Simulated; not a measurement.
# C₃H₄OSi (SMILES C=C=C1O[SiH2]1): what the fields show

Input

```
crystal:
  periodic: [false, false, false]
  atoms:
    - {symbol: C, position_ang: [0.971154, 1.565532, -1.375928]}
    - {symbol: C, position_ang: [0.341296, 0.679565, -0.657546]}
    - {symbol: C, position_ang: [-0.231625, -0.200397, 0.089244]}
    - {symbol: O, position_ang: [-1.517253, -0.811963, 0.021449]}
    - {symbol: Si, position_ang: [-0.646096, -1.391827, 1.338454]}
    - {symbol: H, position_ang: [0.890114, 2.628194, -1.164845]}
    - {symbol: H, position_ang: [1.592520, 1.274206, -2.218204]}
    - {symbol: H, position_ang: [-0.189942, -2.795355, 1.270826]}
    - {symbol: H, position_ang: [-1.121668, -0.994254, 2.679451]}
basis:
  gaussian: {orbitals: def2-TZVPP}
hamiltonian: {xc: pbe0, dispersion: d4}
output: {orbitals: {seedname: orbitals}}
```

Launched as:

```sh
dft run in.yaml --threads 2 --pin off --events-out ev --progress --plain --max-ram 4352MiB
```

Geometry: PBE0-D4/def2-TZVP.

These are results of RKS PBE0-D4/def2-TZVPP, not measurements.

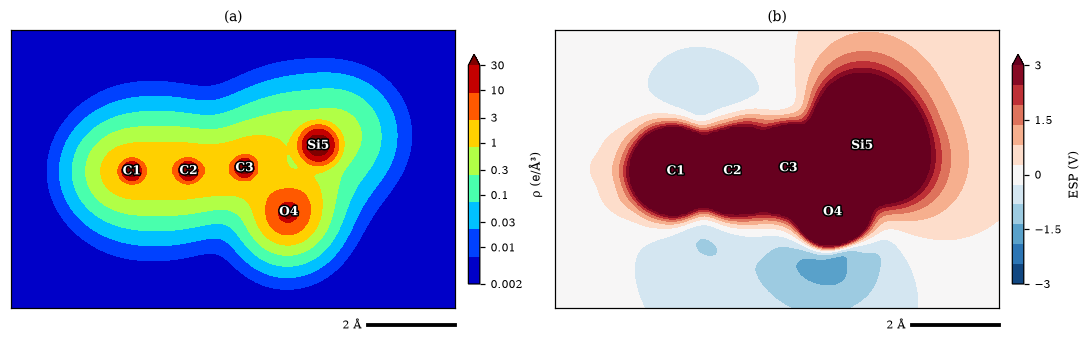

Figure 1. (a) electron density; (b) molecular electrostatic potential on the plane of atoms O4, C3 and Si5.

> Describe what can be read from this map.

The plane passes through C, O and Si nuclei.
C–C (1.29 Å): ρ at the midpoint is about 2.5 e/Å³.
C–O (1.43 Å): the density is about 2 e/Å³ at the midpoint, with its minimum of 1.7 e/Å³ about 0.5 Å from C.
Si–O (1.68 Å): the density is about 1.1 e/Å³ at the midpoint.
C–Si (1.78 Å): the density is about 0.95 e/Å³ at the midpoint.
In this plane, outside the dense part of the molecule, the potential is most negative (−1.6 V) near O4.

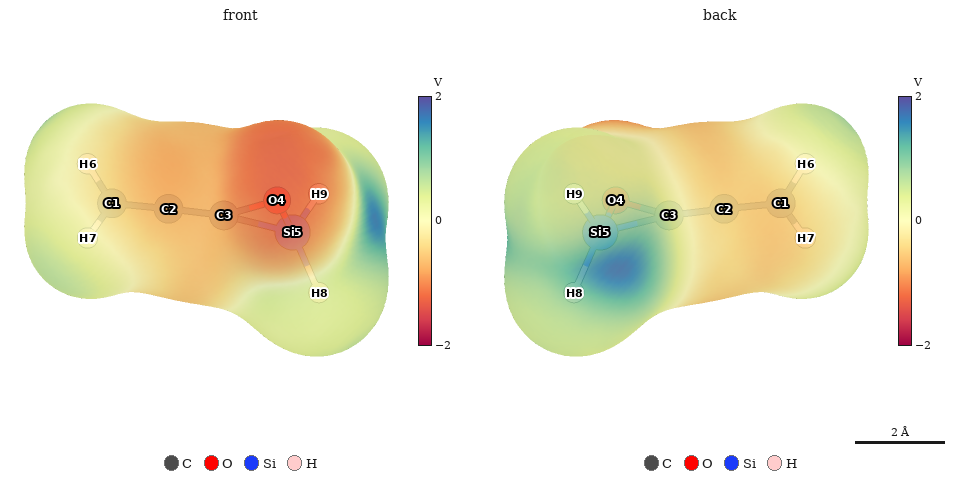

Figure 2. The molecular electrostatic potential painted on the density surface at 0.001 e/bohr³, seen from the front and from behind; red is negative and blue positive.

> Which sites attract a positive test charge, and which a negative one?

A positive charge is drawn to the negative regions and a negative charge to the positive ones. The most negative region (about −1.3 V) lies over O4, the most positive (about +1.6 V) over Si5. O4 is a likely acceptor of a hydrogen bond.

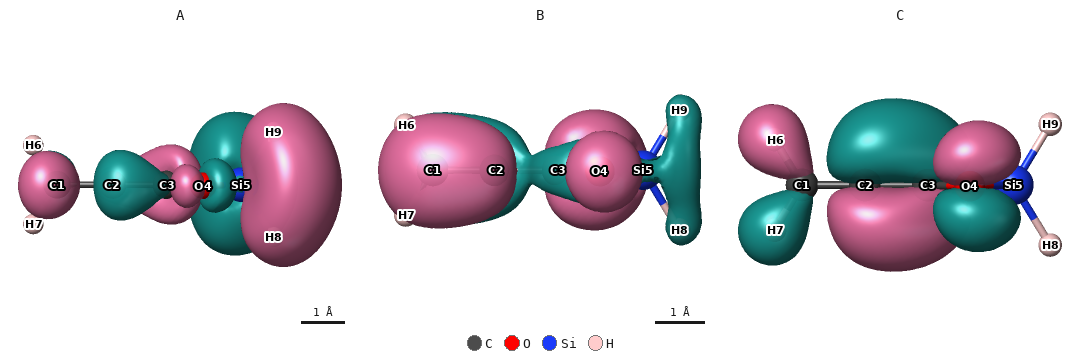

Figure 3. Three frontier orbitals at ±0.08 Å⁻³ᐟ² (teal and pink are the two phases), in no order.

> Which picture is the HOMO−1, the HOMO and the LUMO?

B is the HOMO−1 (−7.36 eV). By Hirshfeld shares it lies mainly on C1 (about 35 %), C2 (about 20 %), C3 (about 15 %), O4 (about 15 %) and Si5 (about 15 %). C is the HOMO (−6.79 eV). By Hirshfeld shares it lies mainly on C2 (about 30 %), C3 (about 25 %), O4 (about 25 %) and C1 (about 5 %). A is the LUMO (−1.06 eV). By Hirshfeld shares it lies mainly on Si5 (about 60 %), C3 (about 10 %), H8 (about 5 %), H9 (about 5 %) and C1 (about 5 %).

> What is the HOMO–LUMO gap?

5.73 eV between the orbital energies.

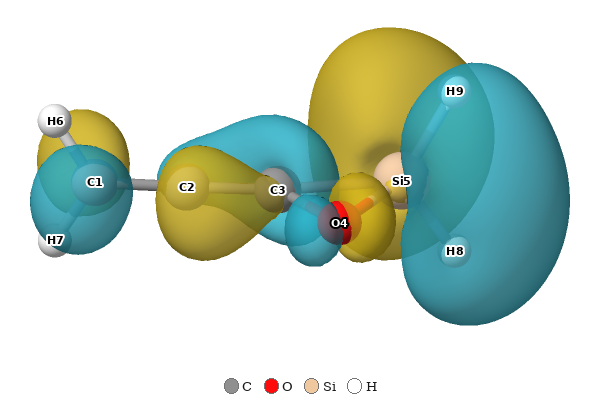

Figure 4. One frontier orbital at ±0.08 Å⁻³ᐟ² (yellow and cyan are the two phases), seen at a tilt.

> Which orbital is it: HOMO or LUMO?

The LUMO, at −1.06 eV. It lies mainly on Si5 (about 60 %), C3 (about 10 %), H8 (about 5 %), H9 (about 5 %) and C1 (about 5 %).

Time and hardware: the PBE0-D4/def2-TZVPP single point behind this (9 atoms in its input) took 3 s (wall time) on 2 threads of Arm Neoverse V2. The host was shared with other jobs. The program was a development build.
